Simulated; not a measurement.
Nudged elastic band, with input and output: CH$_{7}$ClGeO (part 2 of 2)

CH$_{7}$ClGeO; UKS PBE-D4/def2-SVP. It belongs to a series of runs on one base structure; here: band between the two ends.

Geometry of the input (Å):
```
Ge -0.4319  -0.4243  1.3849
O  0.6780  -0.1099  -0.0450
C  0.2152  -0.4973  -1.3365
H  -1.8068  0.2313  1.1026
H  -0.5586  -1.9665  1.4980
H  0.3241  0.2042  2.5699
H  0.7795  1.5235  -0.0593
Cl 0.4826  2.8376  -0.0256
H  -0.0845  -1.5692  -1.3612
H  -0.6452  0.1257  -1.6727
H  1.0477  -0.3549  -2.0551
```

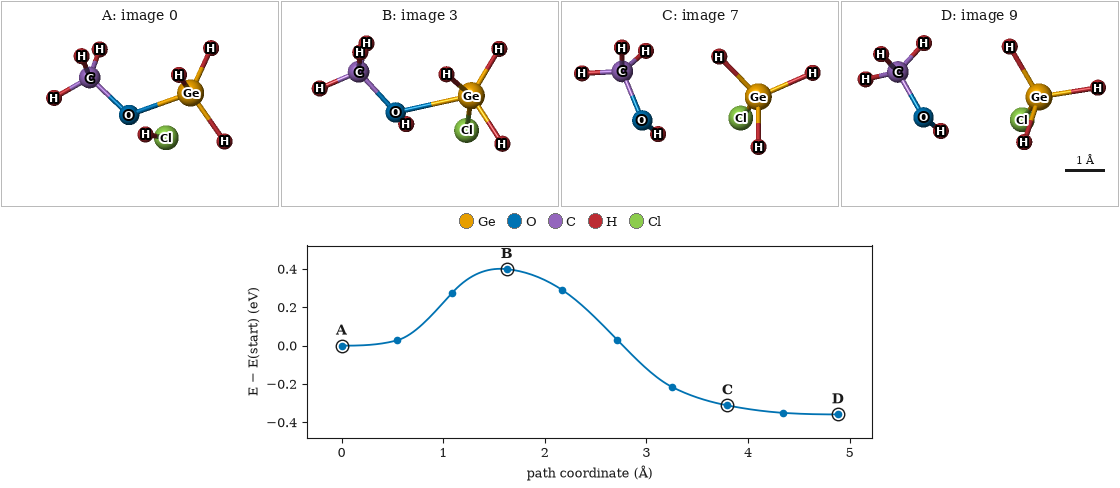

Images of the last band (counted from 0; ball-and-stick, seen at a tilt) above the energy along the path; the line is a cubic interpolation that uses the forces. The highest image is number 3, 0.399 eV above the start and 0.758 eV above the end; the end lies 0.358 eV below the start. The path is 4.88 Å long. The band converged in 21 iterations.

```
Total energy: -72207.84045726 eV, -2653.5891925723 hartree
Atom 0 at    -0.422189     0.009907     1.425565 Å, force     0.001187     0.010590     0.007351 eV/Å
Atom 1 at     0.775979     0.026978    -0.272443 Å, force     0.008813     0.007032    -0.015912 eV/Å
Atom 2 at     0.268691    -0.545295    -1.484678 Å, force     0.002715    -0.006770    -0.010986 eV/Å
Atom 3 at    -1.904441     0.449454     1.356606 Å, force    -0.009572     0.002961     0.021858 eV/Å
Atom 4 at    -0.459173    -1.547642     1.172675 Å, force    -0.000391     0.019285    -0.008975 eV/Å
Atom 5 at     0.378022     0.222203     2.726285 Å, force    -0.009074     0.001297     0.014418 eV/Å
Atom 6 at     0.801994     1.067295    -0.288594 Å, force     0.015374    -0.016845    -0.015362 eV/Å
Atom 7 at     0.127885     2.432615     0.745876 Å, force    -0.016902    -0.015172     0.013950 eV/Å
Atom 8 at    -0.072507    -1.574969    -1.261475 Å, force     0.003616     0.003002     0.000188 eV/Å
Atom 9 at    -0.579615     0.048025    -1.887485 Å, force     0.005912    -0.000160     0.002312 eV/Å
Atom 10 at     1.085256    -0.588574    -2.232230 Å, force    -0.001677    -0.005219    -0.008842 eV/Å
Dipole moment:    -0.057536    -0.660580    -0.424821 e Å
this run last wrote the band of iteration 21 to [file]
```

### The last band as extended XYZ (Å, eV, eV/Å)
```
11
Properties=species:S:1:pos:R:3:forces:R:3 image=0 energy=-72208.23966
Ge   -0.4319   -0.4243    1.3849    0.0068  -0.0024   0.0002
O     0.6780   -0.1099   -0.0450   -0.0036   0.0020   0.0029
C     0.2152   -0.4973   -1.3365    0.0015  -0.0001   0.0036
H    -1.8068    0.2313    1.1026    0.0004   0.0011  -0.0031
H    -0.5586   -1.9665    1.4980   -0.0003   0.0007  -0.0003
H     0.3241    0.2042    2.5699   -0.0013   0.0019   0.0021
H     0.7795    1.5235   -0.0593   -0.0028   0.0003  -0.0025
Cl    0.4826    2.8376   -0.0256    0.0026  -0.0032   0.0015
H    -0.0845   -1.5692   -1.3612   -0.0007   0.0051  -0.0047
H    -0.6452    0.1257   -1.6727   -0.0026  -0.0044  -0.0005
H     1.0477   -0.3549   -2.0551    0.0001  -0.0008   0.0008
11
Properties=species:S:1:pos:R:3:forces:R:3 image=1 energy=-72208.21247
Ge   -0.4105   -0.3326    1.3529    0.0003  -0.0544  -0.0067
O     0.6640   -0.0481   -0.1216   -0.0119  -0.0213   0.0221
C     0.2370   -0.5602   -1.3806   -0.0050   0.0014   0.0167
H    -1.7711    0.3817    1.1639    0.0154  -0.0217  -0.0269
H    -0.5809   -1.8729    1.3814   -0.0234  -0.0533   0.0378
H     0.4138    0.2071    2.5359    0.0041  -0.0148  -0.0238
H     0.6873    1.5307   -0.0503   -0.0010   0.0742   0.0254
Cl    0.3519    2.7977    0.3125    0.0363   0.0717  -0.0676
H    -0.0893   -1.6211   -1.2989   -0.0055  -0.0044  -0.0137
H    -0.5981    0.0369   -1.8133   -0.0062   0.0054   0.0186
H     1.0958   -0.5192   -2.0818   -0.0031   0.0173   0.0182
11
Properties=species:S:1:pos:R:3:forces:R:3 image=2 energy=-72207.96683
Ge   -0.4071   -0.1679    1.3683    0.0258  -0.2108  -0.0615
O     0.6963    0.0140   -0.1914   -0.0940  -0.0164   0.0852
C     0.2540   -0.5554   -1.4288   -0.0254  -0.0021   0.0572
H    -1.8205    0.4492    1.2491    0.1035  -0.0029  -0.1086
H    -0.5114   -1.7110    1.2545   -0.0601  -0.1903   0.0815
H     0.4020    0.2409    2.6137    0.0405  -0.0036  -0.1260
H     0.6952    1.2971   -0.1229   -0.1187   0.2593   0.1908
Cl    0.2478    2.5680    0.5397    0.1521   0.1449  -0.2099
H    -0.0795   -1.6009   -1.2667   -0.0217  -0.0176  -0.0197
H    -0.5800    0.0324   -1.8720   -0.0090   0.0009   0.0200
H     1.1032   -0.5663   -2.1434    0.0071   0.0385   0.0910
11
Properties=species:S:1:pos:R:3:forces:R:3 image=3 energy=-72207.84042
Ge   -0.4222    0.0099    1.4256    0.0012   0.0106   0.0074
O     0.7760    0.0270   -0.2724    0.0088   0.0070  -0.0159
C     0.2687   -0.5453   -1.4847    0.0027  -0.0068  -0.0110
H    -1.9044    0.4495    1.3566   -0.0096   0.0030   0.0219
H    -0.4592   -1.5476    1.1727   -0.0004   0.0193  -0.0090
H     0.3780    0.2222    2.7263   -0.0091   0.0013   0.0144
H     0.8020    1.0673   -0.2886    0.0154  -0.0168  -0.0154
Cl    0.1279    2.4326    0.7459   -0.0169  -0.0152   0.0140
H    -0.0725   -1.5750   -1.2615    0.0036   0.0030   0.0002
H    -0.5796    0.0480   -1.8875    0.0059  -0.0002   0.0023
H     1.0853   -0.5886   -2.2322   -0.0017  -0.0052  -0.0088
11
Properties=species:S:1:pos:R:3:forces:R:3 image=4 energy=-72207.94790
Ge   -0.4884    0.1156    1.5045   -0.0345   0.0608   0.0482
O     0.9345   -0.0018   -0.3589    0.1017  -0.0191  -0.0625
C     0.3161   -0.5466   -1.5190    0.0375  -0.0059  -0.0236
H    -1.9969    0.4503    1.6505   -0.0608   0.0124   0.1816
H    -0.4988   -1.3878    1.0437   -0.0303   0.1037  -0.0833
H     0.3757    0.1875    2.7824   -0.0302  -0.0105   0.0581
H     0.9369    0.9928   -0.4052    0.0918  -0.0475  -0.0784
Cl   -0.0369    2.3209    0.7720   -0.1137  -0.0703   0.0165
H    -0.0496   -1.5627   -1.2649    0.0197   0.0048  -0.0025
H    -0.5491    0.0631   -1.8642    0.0299   0.0052   0.0134
H     1.0563   -0.6312   -2.3409   -0.0110  -0.0336  -0.0676
11
Properties=species:S:1:pos:R:3:forces:R:3 image=5 energy=-72208.20792
Ge   -0.5865    0.1742    1.6154   -0.1005   0.0582   0.1116
O     1.1196   -0.0312   -0.4630    0.1827  -0.0444  -0.1216
C     0.3766   -0.5523   -1.5492    0.0790   0.0000  -0.0106
H    -2.0748    0.4323    1.9476   -0.0836   0.0061   0.2889
H    -0.5531   -1.2131    0.9186   -0.0645   0.1783  -0.1379
H     0.3811    0.1782    2.8170   -0.0297  -0.0138   0.0637
H     1.0314    0.9477   -0.4680    0.1111  -0.0555  -0.0582
Cl   -0.2021    2.2170    0.7192   -0.1483  -0.1050  -0.0479
H     0.0009   -1.5609   -1.2691    0.0375   0.0006  -0.0146
H    -0.5100    0.0696   -1.8173    0.0495   0.0165   0.0396
H     1.0167   -0.6617   -2.4511   -0.0333  -0.0409  -0.1129
11
Properties=species:S:1:pos:R:3:forces:R:3 image=6 energy=-72208.45543
Ge   -0.6917    0.2131    1.7129   -0.0508   0.0233   0.0521
O     1.2757   -0.0599   -0.5536    0.0870  -0.0377  -0.0618
C     0.4479   -0.5632   -1.5844    0.0531   0.0047  -0.0006
H    -2.1223    0.4080    2.2658   -0.0257   0.0048   0.1759
H    -0.6602   -1.0445    0.8225   -0.0772   0.0959  -0.0590
H     0.3953    0.1856    2.8084   -0.0078  -0.0054   0.0077
H     1.1155    0.9040   -0.4948    0.0578  -0.0336  -0.0126
Cl   -0.3926    2.1313    0.6359   -0.0905  -0.0420  -0.0407
H     0.0931   -1.5789   -1.3002    0.0368  -0.0101  -0.0268
H    -0.4583    0.0617   -1.7634    0.0299   0.0040   0.0248
H     0.9973   -0.6572   -2.5490   -0.0127  -0.0040  -0.0589
11
Properties=species:S:1:pos:R:3:forces:R:3 image=7 energy=-72208.55107
Ge   -0.7695    0.2406    1.7364   -0.0162   0.0043   0.0030
O     1.3176   -0.1006   -0.5297    0.0022  -0.0095   0.0017
C     0.5166   -0.5751   -1.5961    0.0145  -0.0044  -0.0023
H    -2.0767    0.4638    2.5380    0.0089   0.0143   0.0562
H    -0.9203   -0.9634    0.7874   -0.0542   0.0181  -0.0070
H     0.4608    0.1578    2.6642    0.0149  -0.0067  -0.0287
H     1.1803    0.8665   -0.4794    0.0191  -0.0087   0.0048
Cl   -0.5705    2.0982    0.5552   -0.0293  -0.0060  -0.0154
H     0.2439   -1.6318   -1.3885    0.0286  -0.0088  -0.0186
H    -0.4326   -0.0017   -1.7113    0.0033  -0.0126   0.0111
H     1.0502   -0.5545   -2.5761    0.0082   0.0201  -0.0049
11
Properties=species:S:1:pos:R:3:forces:R:3 image=8 energy=-72208.58967
Ge   -0.8205    0.2626    1.7248   -0.0026   0.0018  -0.0025
O     1.2775   -0.1447   -0.4529   -0.0032  -0.0040   0.0037
C     0.5720   -0.5879   -1.5974    0.0042  -0.0002   0.0008
H    -1.9872    0.5707    2.7000    0.0074   0.0077   0.0125
H    -1.1943   -0.8991    0.7819   -0.0188   0.0044   0.0013
H     0.5068    0.0703    2.4857    0.0045  -0.0055  -0.0121
H     1.1698    0.8271   -0.4121   -0.0008  -0.0020   0.0042
Cl   -0.6440    2.1043    0.5168   -0.0058   0.0023  -0.0026
H     0.4344   -1.6852   -1.5108    0.0142  -0.0051  -0.0084
H    -0.4389   -0.1249   -1.6882   -0.0022  -0.0104   0.0018
H     1.1243   -0.3932   -2.5477    0.0032   0.0111   0.0012
11
Properties=species:S:1:pos:R:3:forces:R:3 image=9 energy=-72208.59804
Ge   -0.8622    0.2978    1.7469   -0.0016   0.0006  -0.0025
O     1.2433   -0.1684   -0.4370    0.0013   0.0037  -0.0019
C     0.6226   -0.6181   -1.6257   -0.0009   0.0000   0.0002
H    -1.9451    0.6740    2.7920    0.0003  -0.0002  -0.0006
H    -1.3793   -0.7978    0.7910    0.0002   0.0002   0.0013
H     0.4831   -0.0256    2.4256    0.0011   0.0006   0.0006
H     1.0811    0.7957   -0.3767    0.0029  -0.0048   0.0024
Cl   -0.5998    2.1466    0.5650   -0.0015  -0.0012  -0.0004
H     0.7132   -1.7228   -1.6587    0.0001  -0.0007  -0.0005
H    -0.4641   -0.3657   -1.6751   -0.0013   0.0013   0.0000
H     1.1070   -0.2157   -2.5472   -0.0006   0.0005   0.0013
```

### Summary

- outcome: converged
- highest image above the start: 0.399 eV
- highest image above the end: 0.758 eV
- hardware: 4 threads of Arm Neoverse N1, 16 GiB of memory available, shared host
- wall time: 9.1 min (CPU time 34 min)
- peak memory: 0.21 GiB

### Notes

Whether the highest image is a saddle point, and of what order, was not checked.
